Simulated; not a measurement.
# CH₂KLiN (charge −1): what the fields show

Input

```
crystal:
  periodic: [false, false, false]
  atoms:
    - symbol: C
      position_ang: [0.000000, 0.000000, -0.154656]
    - symbol: K
      position_ang: [0.000000, 0.000000, -3.006161]
    - symbol: Li
      position_ang: [0.000000, 0.000000, 2.935746]
    - symbol: N
      position_ang: [0.000000, 0.000000, 1.015905]
    - symbol: H
      position_ang: [0.000000, 0.000000, 4.621779]
    - symbol: H
      position_ang: [0.000000, 0.000000, -5.412613]
basis:
  gaussian: {orbitals: def2-TZVPD}
total_charge: -1
hamiltonian: {xc: pbe0}
output: {forces: true, orbitals: {seedname: orbitals}}
```

Command:

```sh
dft run input.yaml --threads 1 --pin off --max-ram 2610MiB --events-out events.jsonl --progress --plain --runs-dir runs
```

Geometry: PBE0-D3(BJ)/def2-SVPD.

Level of theory: isolated molecule in a Gaussian basis; Kohn-Sham density functional theory, functional PBE0.

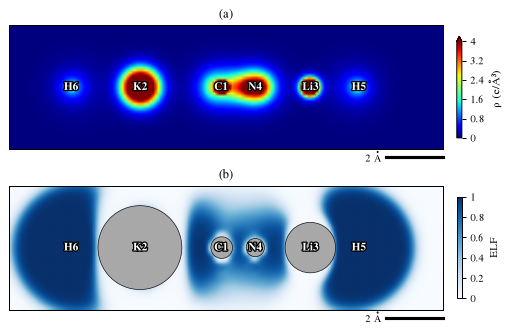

Figure 1. (a) total electron density; (b) ELF on a plane that holds the molecular axis. Grey discs cover the atomic cores in the ELF map.

Read the bonding off the picture.

- The plane passes through C, K, Li, N and H nuclei.
- C–N (1.17 Å): the density is about 3.6 e/Å³ at the midpoint; the ELF peaks at about 0.90 between the atoms: a short, multiple covalent bond.
- Li–N (1.92 Å): the density is about 0.45 e/Å³ at the midpoint; the ELF peaks at about 0.95 in the valence shell of N, 0.6 Å from its nucleus, and falls to about 0.05 next to Li (a largely ionic contact).
- C–K (2.85 Å): ρ is about 0.13 e/Å³ halfway; the ELF is about 0.10 at the midpoint.
- Li–H (1.69 Å): the density is about 0.24 e/Å³ at the midpoint; the ELF climbs to about 1 towards the hydrogen.
- K–H (2.41 Å): the density is about 0.19 e/Å³ at the midpoint; the ELF climbs to about 1 towards the hydrogen.

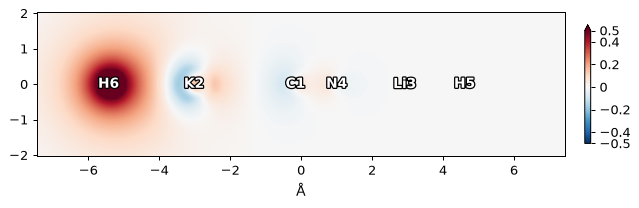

Figure 2. The HOMO on a plane that holds the molecular axis (values in Å⁻³ᐟ²; the overall sign is arbitrary).

Where does this orbital lie, and at what energy?

Its weight (Hirshfeld) is mainly on H6 (about 75 %) and K2 (about 25 %); it is of σ type. Its energy is −1.46 eV.

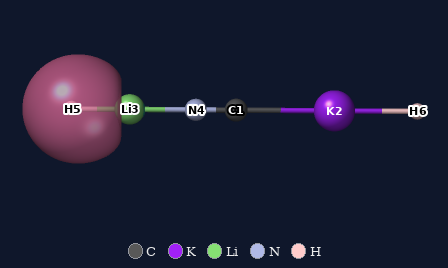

Figure 3. The HOMO−1 at ±0.1 Å⁻³ᐟ² (teal and pink are the two phases), seen from one side.

Where does this orbital lie, and at what energy?

Its weight (Hirshfeld) is mainly on H5 (about 70 %) and Li3 (about 30 %); it is of σ type. Its energy is −1.96 eV.

Run time: the run behind this (6 atoms in its input) took 5.4 s of wall time on one thread of Arm Neoverse V1. The host was shared, and the program was a development build.
